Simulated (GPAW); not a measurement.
# 2H-TiCl2 monolayer: dipole along the normal against field, fitted and tested on a withheld row

System: 2H-TiCl2 monolayer, 2 Cl and 1 Ti in the cell. Cell as run: a = 3.272, b = 3.272, c = 21.172 Å, angles 90.0, 90.0, 120.0°, 3 atoms. From the study “2H-TiCl2 monolayer in an electric field”.

Method: GPAW, PAW setups; layer in a repeated cell with vacuum, relaxation of atoms and in-plane cell; induced dipole against applied field (GPAW 26.7.0). Settings shared by all rows: cutoff 400 eV. The levels nearest the Fermi level on the mesh lie 0.921 eV apart, so the slab is gapped there: the smearing puts the Fermi level inside the gap, and from either face the ionisation energy is the work function plus 0.42 eV. Both are Kohn-Sham levels on the mesh, and semilocal gaps are too small, so the affinity tends to come out too large and the ionisation energy too small. The layer's cell and atoms come from the relaxation; spin-orbit coupling and temperature are left out.

The table, with one value held back:

| field (V/Å) | dipole along the normal (e·Å) |
| --- | --- |
| -0.2 | -0.0474 |
| -0.1 | -0.0237 |
| -0.05 | -0.0118 |
| 0 | ? |
| 0.05 | 0.0118 |
| 0.1 | 0.0237 |
| 0.2 | 0.0474 |
| 0.3 | 0.0711 |

What dipole along the normal should the row at field = 0 V/Å hold? Fit a suitable law to the other rows.

**Law.** In a weak field the induced dipole is proportional to the field, so the points should lie on a straight line whose intercept is the permanent dipole. In symbols, p = c0 + c1 F, with dipole along the normal in e·Å.

**Fit.** Least squares on 7 rows: the means are 0.0428571 for F and 0.0101571 for the value; the sums about the means are Sxx = 0.182143 and Sxy = 0.0431629. So c1 = Sxy/Sxx = 0.236973 and c0 = 0.0101571 − c1 × 0.0428571 = 1.1765e-6.

| field (V/Å) | computed | fit | computed − fit |
| --- | --- | --- | --- |
| -0.2 | -0.0474 | -0.04739 | -0.00001 |
| -0.1 | -0.0237 | -0.02370 | 0.00000 |
| -0.05 | -0.0118 | -0.01185 | 0.00005 |
| 0.05 | 0.0118 | 0.01185 | -0.00005 |
| 0.1 | 0.0237 | 0.02370 | 0.00000 |
| 0.2 | 0.0474 | 0.04740 | 0.00000 |
| 0.3 | 0.0711 | 0.07109 | 0.00001 |

The slope, 0.237 e Å²/V, is the response of the cell; times 14.40 eV Å it is a polarisability volume α of 3.41 Å³. Over the cell's area of 9.274 Å², 4πα/A = 4.62 Å, which in a slab model is d (1 − 1/ε).

**Prediction.** At field = 0 V/Å the law predicts 0.00000 e·Å. The computed value is -0.0004 e·Å, 0.00040 below the prediction. The row lies between fitted rows, so this is an interpolation. The miss is 15 times the rms residual of the fit, 0.00003.

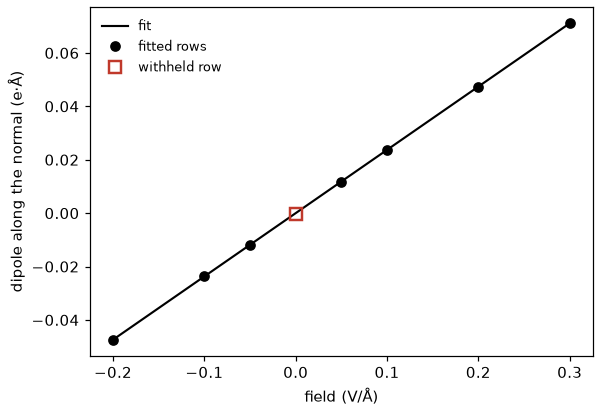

The rows, the fitted law and the withheld row.

Wall times in the study that this comes from, which may hold more runs than are used here (GPAW, whole script, PBE, TiCl2, 3 atoms, k-mesh 9×9, cutoff 400 eV): 8 runs, 20 to 71 s each, on 1 thread of Arm Neoverse V1, shared host.

[Hosts, paths, dates, database ids (printed as entryN), source tags and the programs' standing remarks are cut or masked in the printed files.]
